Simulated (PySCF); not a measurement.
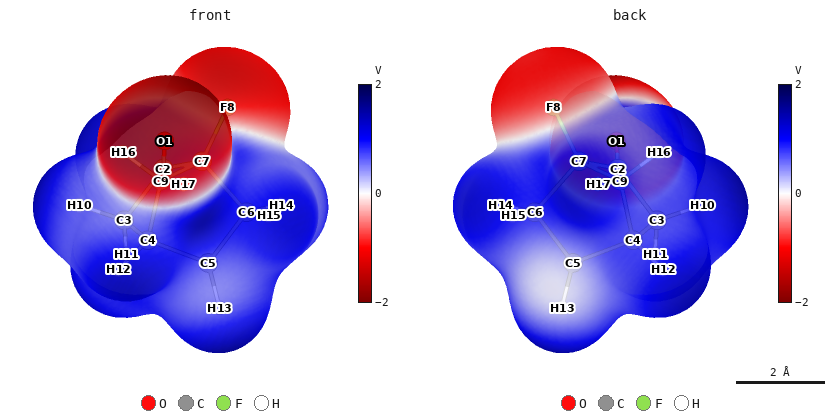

Figure. C7H8FO (doublet). The electrostatic potential painted on the density surface at 0.004 e/bohr³, seen from the front and from behind; red is negative and blue positive.

Geometry: GFN2-xTB.

The calculation used UKS B3LYP, pcH-1 on C F H O, non-relativistic, mean-field spin-orbit, GIAO (PySCF).

```xyz
17

O     1.1982   -0.4813    2.3280
C     0.7606   -0.3997    1.2167
C     1.5322   -0.2158   -0.0764
C     0.4028   -0.0404   -1.1240
C    -0.2805    1.2408   -0.8108
C    -1.0438    1.0512    0.4461
C    -0.7034   -0.4171    0.7801
F    -1.5692   -0.9913    1.6673
C    -0.6211   -1.0621   -0.6056
H     2.1204   -1.1134   -0.2735
H     2.2144    0.6314   -0.0151
H     0.7401   -0.1576   -2.1512
H    -0.0411    2.1935   -1.2381
H    -2.1287    1.1421    0.3093
H    -0.7658    1.7447    1.2468
H    -0.2510   -2.0852   -0.5748
H    -1.5711   -1.0280   -1.1347
```

### Where is the surface potential most negative and most positive?

The most negative region (about −2.0 V) lies over O1, the most positive (about +1.5 V) over C2, H10 and H13. O1 is a likely acceptor of a hydrogen bond.

Cost: the PySCF run behind this (17 atoms in its input) took 65 s (wall time) on one thread of AMD EPYC 9B14, with a peak memory of 1 GiB. The host was shared with other jobs.
